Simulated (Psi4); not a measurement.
## Run report: P4, single-point calculation

The run: single-point calculation of P4. Method and program: MP2/aug-cc-pVDZ, RHF (Psi4 1.11).

The geometry comes from this level: PBE0-D4/def2-TZVP.

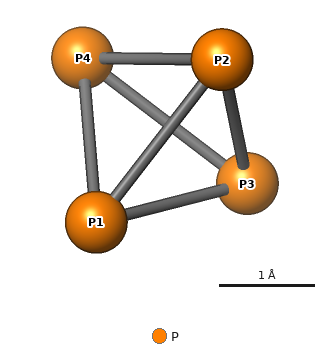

Figure 1. The input geometry (ball-and-stick view, seen at a tilt; atoms are numbered from 1 in the order of the input). Bond lengths as drawn: P–P 2.18 Å.

The input (calc.py)
```python
import psi4

psi4.set_memory(1600000000)
psi4.set_num_threads(1)
psi4.core.set_output_file('output.dat', False)

mol = psi4.geometry("""
0 1
P     -0.724800    -0.100000     1.119400
P      1.294900     0.109800     0.315700
P     -0.185000    -1.091700    -0.749800
P     -0.385100     1.081900    -0.685200
symmetry c1
""")

psi4.set_options({
    'basis': 'aug-cc-pVDZ',
    'reference': 'rhf',
    'puream': True,
    'scf_type': 'df',
    'num_frozen_docc': 20,
})

result, w = psi4.energy("mp2", molecule=mol, return_wfn=True)
print(f'total energy {result:.8f} hartree = {result * 27.211386:.5f} eV')
```

Launched with:
```bash
python calc.py
```

The program's output
```
=> Loading Basis Set <=

    Name: AUG-CC-PVDZ
    Role: ORBITAL
    Keyword: BASIS

         ---------------------------------------------------------
                                   SCF
                              RHF Reference
                        1 Threads,   1525 MiB Core
         ---------------------------------------------------------

  ==> Geometry <==

    Molecular point group: c1
    Full point group: C1

    Geometry (in Angstrom), charge = 0, multiplicity = 1:

       Center              X                  Y                   Z               Mass
    ------------   -----------------  -----------------  -----------------  -----------------
         P           -0.724800000000    -0.100000000000     1.119375000000    30.973761998420
         P            1.294900000000     0.109800000000     0.315675000000    30.973761998420
         P           -0.185000000000    -1.091700000000    -0.749825000000    30.973761998420
         P           -0.385100000000     1.081900000000    -0.685225000000    30.973761998420

  Running in c1 symmetry.

  Rotational constants: A =      0.11413  B =      0.11412  C =      0.11412 [cm^-1]
  Rotational constants: A =   3421.49232  B =   3421.34429  C =   3421.28712 [MHz]
  Nuclear repulsion =  327.132424195368571

  Charge       = 0
  Multiplicity = 1
  Electrons    = 60
  Nalpha       = 30
  Nbeta        = 30

  ==> Algorithm <==

  SCF Algorithm Type is DF.
  DIIS enabled.
  MOM disabled.
  Fractional occupation disabled.
  Guess Type is SAD.
  Energy threshold   = 1.00e-08
  Density threshold  = 1.00e-08
  Integral threshold = 1.00e-12

  ==> Primary Basis <==

  Basis Set: AUG-CC-PVDZ
    Blend: AUG-CC-PVDZ
    Number of shells: 44
    Number of basis functions: 108
    Number of Cartesian functions: 116
    Spherical Harmonics?: true
    Max angular momentum: 2

   => Loading Basis Set <=

    Name: (AUG-CC-PVDZ AUX)
    Role: JKFIT
    Keyword: DF_BASIS_SCF

  ==> Integral Setup <==

  DFHelper Memory: AOs need 0.048 GiB; user supplied 1.118 GiB.
  SCF_SUBTYPE=INCORE selected. In-core MEM_DF algorithm will be used.
  Using in-core AOs.

  ==> MemDFJK: Density-Fitted J/K Matrices <==

    J tasked:                   Yes
    K tasked:                   Yes
    wK tasked:                   No
    Memory [MiB]:              1144
    Algorithm:                 Core
    Schwarz Cutoff:           1E-12
    Mask sparsity (%):       0.0000
    Fitting Condition:        1E-10

   => Auxiliary Basis Set <=

  Basis Set: (AUG-CC-PVDZ AUX)
    Blend: AUG-CC-PVDZ-JKFIT
    Number of shells: 160
    Number of basis functions: 512
    Number of Cartesian functions: 600
    Spherical Harmonics?: true
    Max angular momentum: 3

  Minimum eigenvalue in the overlap matrix is 8.1562409163E-04.
  Reciprocal condition number of the overlap matrix is 1.0583756684E-04.
    Using symmetric orthogonalization.

  ==> Pre-Iterations <==

  SCF Guess: Superposition of Atomic Densities via on-the-fly atomic UHF (no occupation information).

   -------------------------
    Irrep   Nso     Nmo
   -------------------------
     A        108     108
   -------------------------
    Total     108     108
   -------------------------

  ==> Iterations <==

                           Total Energy        Delta E     RMS |[F,P]|

   @DF-RHF iter SAD: -1363.16464214197663   -1.36316e+03   0.00000e+00
   @DF-RHF iter   1: -1362.97760980909516    1.87032e-01   1.05331e-03 ADIIS/DIIS
   @DF-RHF iter   2: -1362.99101458046903   -1.34048e-02   2.78671e-04 ADIIS/DIIS
   @DF-RHF iter   3: -1362.99282852165379   -1.81394e-03   9.85676e-05 DIIS
   @DF-RHF iter   4: -1362.99314202764344   -3.13506e-04   2.76249e-05 DIIS
   @DF-RHF iter   5: -1362.99316723592256   -2.52083e-05   7.17466e-06 DIIS
   @DF-RHF iter   6: -1362.99316779972924   -5.63807e-07   1.07974e-06 DIIS
   @DF-RHF iter   7: -1362.99316782558867   -2.58594e-08   1.61036e-07 DIIS
   @DF-RHF iter   8: -1362.99316782613641   -5.47743e-10   6.76949e-08 DIIS
   @DF-RHF iter   9: -1362.99316782618121   -4.47926e-11   1.13353e-08 DIIS
   @DF-RHF iter  10: -1362.99316782618234   -1.13687e-12   1.03702e-09 DIIS
  Energy and wave function converged.

  ==> Post-Iterations <==

    Orbital Energies [Eh]
    ---------------------

    Doubly Occupied:

       1A    -79.983793     2A    -79.983789     3A    -79.983788
       4A    -79.983786     5A     -7.524254     6A     -7.523943
       7A     -7.523941     8A     -7.523940     9A     -5.417089
      10A     -5.416404    11A     -5.416403    12A     -5.416402
      13A     -5.415114    14A     -5.415114    15A     -5.415051
      16A     -5.415051    17A     -5.415050    18A     -5.414843
      19A     -5.414842    20A     -5.414841    21A     -1.071402
      22A     -0.721925    23A     -0.721914    24A     -0.721909
      25A     -0.465009    26A     -0.393233    27A     -0.393222
      28A     -0.393217    29A     -0.358630    30A     -0.358627

    Virtual:

      31A      0.043357    32A      0.043359    33A      0.043360
      34A      0.068162    35A      0.083916    36A      0.083920
      37A      0.083926    38A      0.103317    39A      0.103320
      40A      0.103321    41A      0.111950    42A      0.111950
      43A      0.153396    44A      0.153402    45A      0.153405
      46A      0.166196    47A      0.167723    48A      0.167725
      49A      0.167728    50A      0.235069    51A      0.235072
      52A      0.235073    53A      0.283711    54A      0.299688
      55A      0.299690    56A      0.299691    57A      0.392383
      58A      0.392383    59A      0.414444    60A      0.414453
      61A      0.414457    62A      0.436729    63A      0.436729
      64A      0.450533    65A      0.450535    66A      0.450540
      67A      0.470724    68A      0.470730    69A      0.470733
      70A      0.512290    71A      0.512291    72A      0.512294
      73A      0.727489    74A      0.774388    75A      0.774399
      76A      0.774404    77A      0.791609    78A      0.813337
      79A      0.813337    80A      0.813337    81A      0.821248
      82A      0.821249    83A      0.893421    84A      0.893434
      85A      0.893439    86A      0.921721    87A      0.921722
      88A      0.968049    89A      0.968055    90A      0.968059
      91A      0.999811    92A      0.999814    93A      0.999824
      94A      1.033666    95A      1.033669    96A      1.052136
      97A      1.052141    98A      1.052147    99A      1.086938
     100A      1.086959   101A      1.086968   102A      1.242987
     103A      1.243000   104A      1.243022   105A      1.501481
     106A      1.889295   107A      1.889303   108A      1.889308

    Final Occupation by Irrep:
              A
    DOCC [    30 ]
    NA   [    30 ]
    NB   [    30 ]

  @DF-RHF Final Energy: -1362.99316782618234

   => Energetics <=

    Nuclear Repulsion Energy =            327.1324241953685714
    One-Electron Energy =               -2539.0181284260588654
    Two-Electron Energy =                 848.8925364045080642
    Total Energy =                      -1362.9931678261823436

Computation Completed

Properties will be evaluated at   0.000000,   0.000000,   0.000000 [a0]

Properties computed using the SCF density matrix

 Multipole Moments:

 ------------------------------------------------------------------------------------
     Multipole            Electronic (a.u.)      Nuclear  (a.u.)        Total (a.u.)
 ------------------------------------------------------------------------------------

 L = 1.  Multiply by 2.5417464519 to convert [e a0] to [Debye]
 Dipole X            :         -0.0000187           -0.0000000           -0.0000187
 Dipole Y            :         -0.0000093           -0.0000000           -0.0000093
 Dipole Z            :         -0.0000086            0.0000000           -0.0000086
 Magnitude           :                                                    0.0000226

 ------------------------------------------------------------------------------------

	total time  =          2 seconds =       0.03 minutes

  //>>>>>>>>>>>>>>>>>>>>>>>>>>>>>>>>>>>//
  //               DFMP2               //
  //<<<<<<<<<<<<<<<<<<<<<<<<<<<<<<<<<<<//

   => Loading Basis Set <=

    Name: (AUG-CC-PVDZ AUX)
    Role: RIFIT
    Keyword: DF_BASIS_MP2

	 --------------------------------------------------------
	                          DF-MP2
	      2nd-Order Density-Fitted Moller-Plesset Theory
	              RMP2 Wavefunction,   1 Threads

	 --------------------------------------------------------

   => Auxiliary Basis Set <=

  Basis Set: (AUG-CC-PVDZ AUX)
    Blend: AUG-CC-PVDZ-RI
    Number of shells: 112
    Number of basis functions: 368
    Number of Cartesian functions: 440
    Spherical Harmonics?: true
    Max angular momentum: 3

	 --------------------------------------------------------
	                 NBF =   108, NAUX =   368
	 --------------------------------------------------------
	   CLASS    FOCC     OCC    AOCC    AVIR     VIR    FVIR
	   PAIRS      20      30      10      78      78       0
	 --------------------------------------------------------

	-----------------------------------------------------------
	 ==================> DF-MP2 Energies <====================
	-----------------------------------------------------------
	 Reference Energy          =   -1362.9931678261823436 [Eh]
	 Singles Energy            =      -0.0000000000000000 [Eh]
	 Same-Spin Energy          =      -0.1365636849722519 [Eh]
	 Opposite-Spin Energy      =      -0.3467084535111371 [Eh]
	 Correlation Energy        =      -0.4832721384833890 [Eh]
	 Total Energy              =   -1363.4764399646658148 [Eh]
	-----------------------------------------------------------
	 ================> DF-SCS-MP2 Energies <==================
	-----------------------------------------------------------
	 SCS Same-Spin Scale       =       0.3333333333333333 [-]
	 SCS Opposite-Spin Scale   =       1.2000000000000000 [-]
	 SCS Same-Spin Energy      =      -0.0455212283240840 [Eh]
	 SCS Opposite-Spin Energy  =      -0.4160501442133645 [Eh]
	 SCS Correlation Energy    =      -0.4615713725374485 [Eh]
	 SCS Total Energy          =   -1363.4547391987198353 [Eh]
	-----------------------------------------------------------

	total time  =          0 seconds =       0.00 minutes
```

Standard output
```
total energy -1363.47643996 hartree = -37102.08371 eV
```

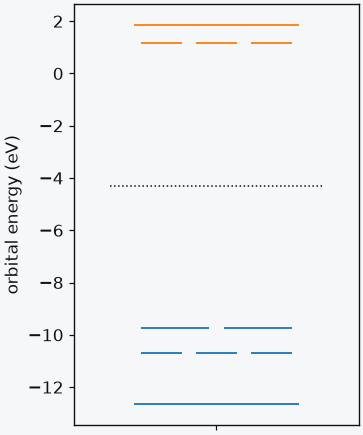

Figure 2. Orbital energies near the frontier (SCF reference); the dotted line parts filled from empty levels, and levels within 0.02 eV of each other stand side by side. Highest filled −9.76 eV, lowest empty 1.18 eV, 10.94 eV apart.

Key numbers

- outcome: converged
- total energy: −1363.476440 hartree
- SCF energy: −1362.993168 hartree
- MP2 energy: −1363.476440 hartree
- correlation energy: −0.483272 hartree
- basis functions: 108
- HOMO of the SCF reference: −9.76 eV
- LUMO of the SCF reference: 1.18 eV
- hardware: 1 thread of Intel Xeon (Granite Rapids), 12 GiB of memory available, shared host
- wall time: 2.5 s
- peak memory: 0.29 GiB
